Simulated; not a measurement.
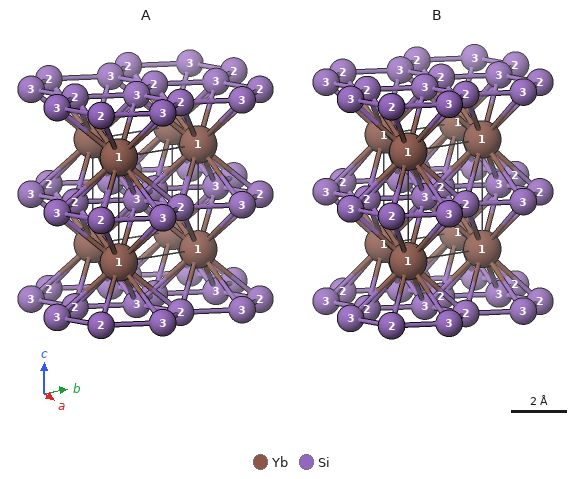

Two geometries of solid YbSi₂ (a generated structure, set up in P6/mmm) (coarse preliminary run), drawn at one scale. One is the start of a relaxation, the other its converged end. A ball-and-stick model of the cell of the calculation, seen slightly off an axis.

Theory: DFT PBE, scalar-relativistic, plane waves, PAW. Set-up: plane-wave cutoff 420 eV; k-point mesh 6 × 6 × 6; occupations gaussian; smearing width 0.1 eV; no spin polarisation; cell and atoms relaxed; force threshold 0.05 eV/Å; at most 80 steps.

Which one is relaxed?

Structure A is the relaxed one. After 3 accepted moves (4 points after the start) the energy has fallen by 144 meV per atom. All forces vanish by symmetry, so only the cell relaxes. Pressure: 14.59 GPa at the start and 0.25 GPa at the end. At 1 point the geometry stayed and the basis and grid were re-selected for the new cell (energy shift of 0.8 meV per atom at most each time). No atom moves by more than 0.005 Å relative to the cell. The drawn cell changes as follows: a = b 3.780 → 4.047 Å (+7.1 %), c 4.093 → 3.921 Å (−4.2 %); the volume changes by +9.8 %. Near-neighbour distances that change, for instance: Si2–Si3 2.182 → 2.336 Å, Yb1–Si2 2.992 → 3.050 Å. The space group stays P6/mmm (No. 191).

Limits of the set-up: 4f states are treated without a Hubbard U.

Cost: the PBE cell relaxation behind this (3 atoms in its input) needed 2.5 s (wall time) on 8 threads of Arm Neoverse V1, with a peak memory of 0.3 GiB. Command: `dft run input.yaml --threads 8 --pin off --max-ram 14336MiB --backend cpu --events-out ev --progress --plain --runs-dir out`. The host was shared, so the time is rough. The program was a development build.
